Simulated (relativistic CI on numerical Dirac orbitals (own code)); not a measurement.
**Relativistic CI calculation, with input and output: Cr³⁺**

System: Cr³⁺.
Method: Dirac-Coulomb-Breit CI, KLI orbitals optimised for each configuration, model QED (radiative potential, 1s self-energy scaled to tabulated hydrogen-like ionisation energies), valence Slater integrals scaled by 0.7, multiplet model of photoemission in the sudden approximation in a parametric crystal field (relativistic CI on numerical Dirac orbitals, in-house).

### The input
```
atom Cr  Z=24  charge=3  electrons=21
nucleus A=52  rms_radius_fm=3.6452
hamiltonian dirac-coulomb  breit=on  qed=on  c_scale=1
orbitals kli  potential=per-configuration
slater_scale 0.7
correlation none
mixing on
configurations
  [Ar] 3d3
  [Ne] 3s2 3p5 3d3
end
photoemission 3p T=80 lorentz=1.12 gauss=0.6
crystal_field D4h 10Dq=21400 Ds=3000 Dt=320
```

The program writes its results to a structured record and prints no log; tables and figures of this report are taken from that record.

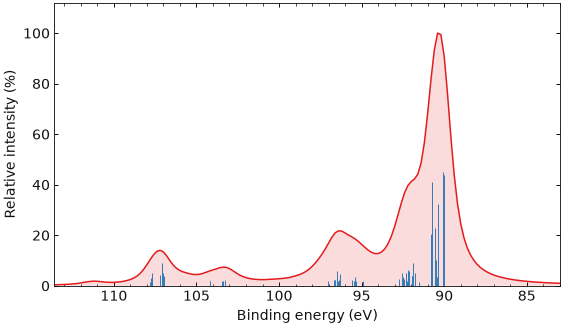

3p photoemission of Cr³⁺, [Ar] 3d³, in a field of D4h symmetry with 10Dq = 21,400, Ds = 3,000, Dt = 320 cm⁻¹. Sticks are the strongest transitions, on a scale of their own. Multiplet model: relativistic Dirac–Coulomb–Breit theory, one configuration a step, Slater integrals scaled by 0.7, 80 K, Voigt broadening (Lorentzian 1.12 eV, Gaussian 0.6 eV full widths), computed with a radial Dirac CI code. The main maxima lie at 90.3 eV (100), 96.3 eV (22), 103.4 eV (7) and 107.2 eV (14), heights in % of the largest; the centroid is at 93.8 eV. The ground state has S = 1.50.

### Summary

- outcome: converged
- hardware: 1 CPU thread, shared host

### Notes

Caveats: free-ion energies without screening by ligands, so binding energies differ from solids by tens of eV.
